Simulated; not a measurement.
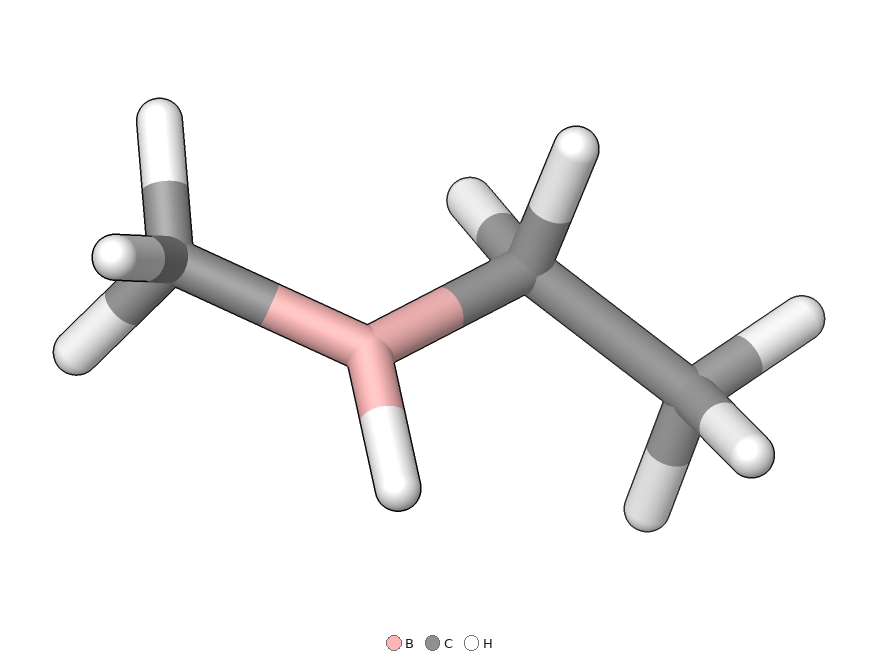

Rendered structure (stick style).

The computed structure is the end point of a PBE0-D4/def2-TZVP optimisation.

Identify the structure.

It has 13 atoms: 3 carbon, 9 hydrogen and 1 boron (C3H9B). The point group is C1. Coordination: 1 B trigonal planar; 3 C tetrahedral.

The parts below concern this one geometry. Atoms keep their numbers from picture to picture.

Shape

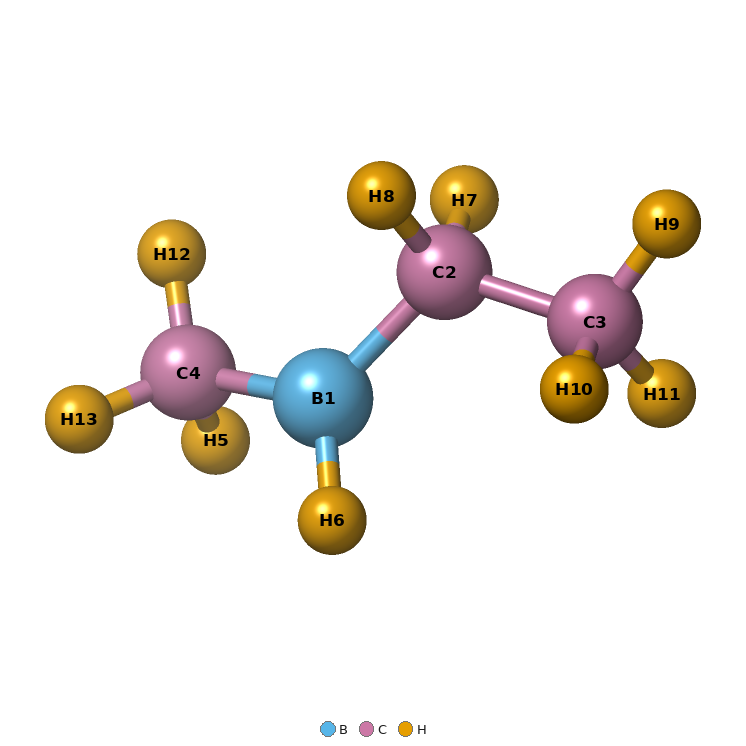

The atoms are numbered.

List the bonds and their lengths.

| bond | length (Å) |
| --- | --- |
| B1–C2 | 1.559 |
| B1–C4 | 1.558 |
| B1–H6 | 1.206 |
| C2–C3 | 1.523 |
| C2–H7 | 1.097 |
| C2–H8 | 1.106 |
| C3–H9 | 1.093 |
| C3–H10 | 1.093 |
| C3–H11 | 1.093 |
| C4–H5 | 1.101 |
| C4–H12 | 1.093 |
| C4–H13 | 1.094 |

Vibrations

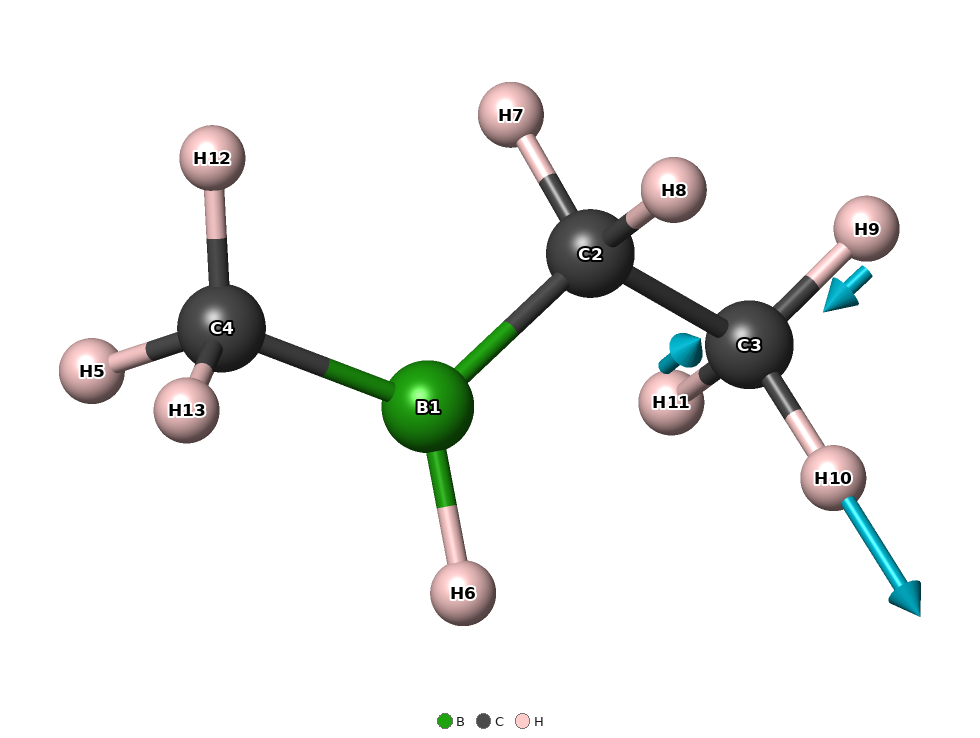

The arrows show one normal mode. Harmonic vibrations computed with RKS PBE0-D4/def2-TZVP at a stationary point of the same level.

**What kind of motion is it?**

Mostly out-of-phase stretching of 2 C–H bonds.

**At what wavenumber does it lie?**

3119 cm⁻¹; it is mode 32 of 33 counted from the lowest.

Charges

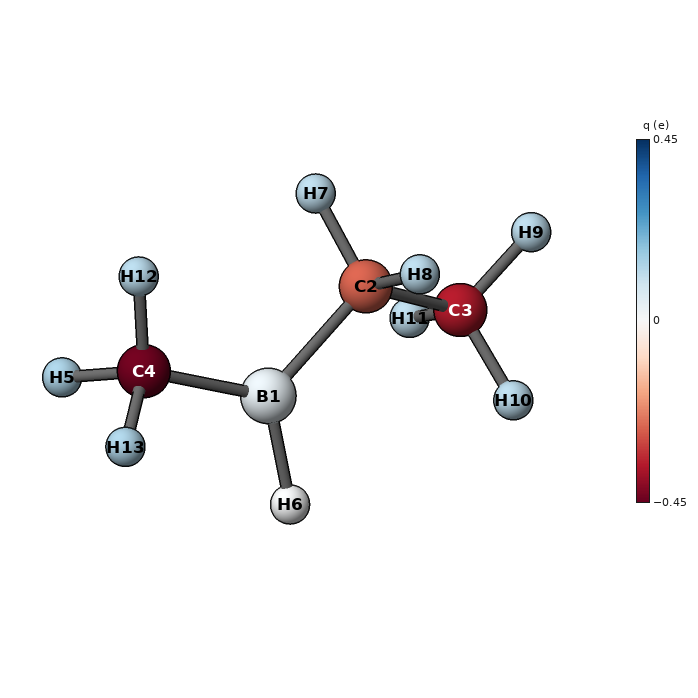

Atoms are coloured by their Mulliken charges. Level of theory: RKS PBE0-D4/def2-TZVP.

**Which atom carries the highest charge (most positive or least negative)?**

H5, H13 (0.14 e).

**And the lowest?**

C4 (−0.44 e).

List the Mulliken charges.

```
atom  value (e)
  B1       0.04
  C2      −0.26
  C3      −0.35
  C4      −0.44
  H5       0.14
  H6       0.00
  H7       0.12
  H8       0.12
  H9       0.12
 H10       0.12
 H11       0.12
 H12       0.13
 H13       0.14
```

Dipole moment

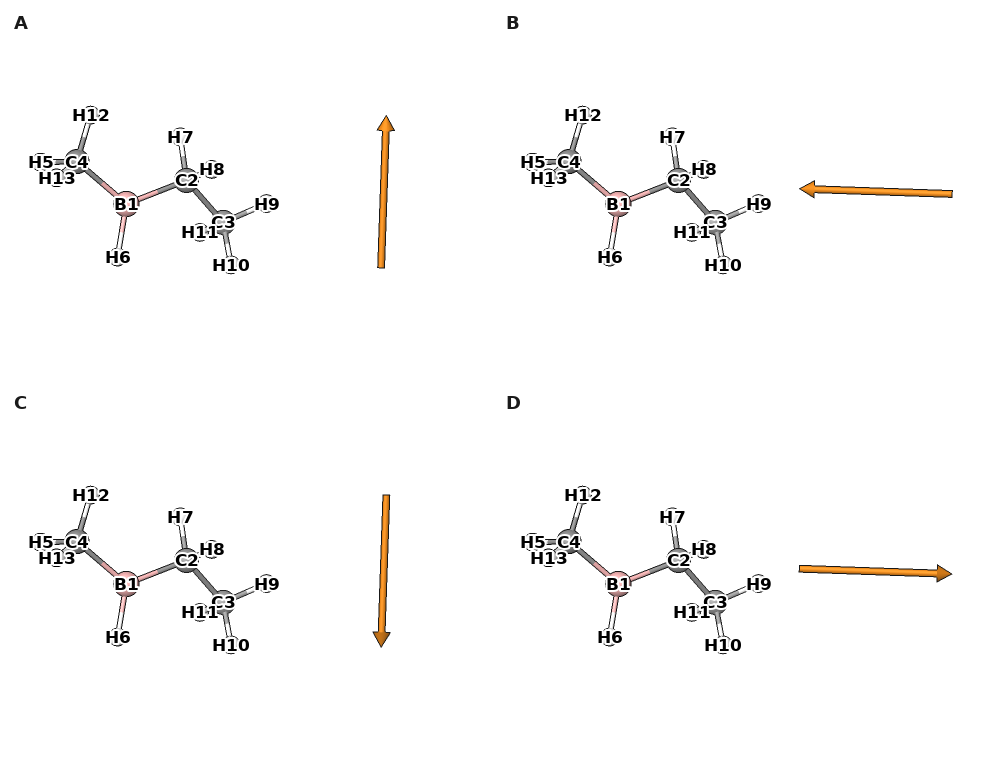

The same molecule four times, each with an arrow. Level of theory: RKS PBE0-D4/def2-TZVP.

**Which arrow points along the dipole moment, from the negative to the positive end?**

A. The dipole moment is 0.54 D; it points from the side of H10 to the side of H12 (the outermost atoms at the two ends).

Mulliken values depend strongly on the basis set and can even reverse the polarity of a bond.

Wall time of the runs with 13 atoms in the input: PBE0-D4/def2-TZVP, 92 s; PBE0-D4/def2-TZVP vibrational analysis, 5.2 min. They ran on 4 threads of Intel Xeon at 2.5 GHz. Launch command: `dft run in.yaml --threads 4 --pin off --events-out ev --progress --plain --max-ram 9574MiB`. Each time covers all that its run computed. The hosts were shared with other jobs. The program was a development build.
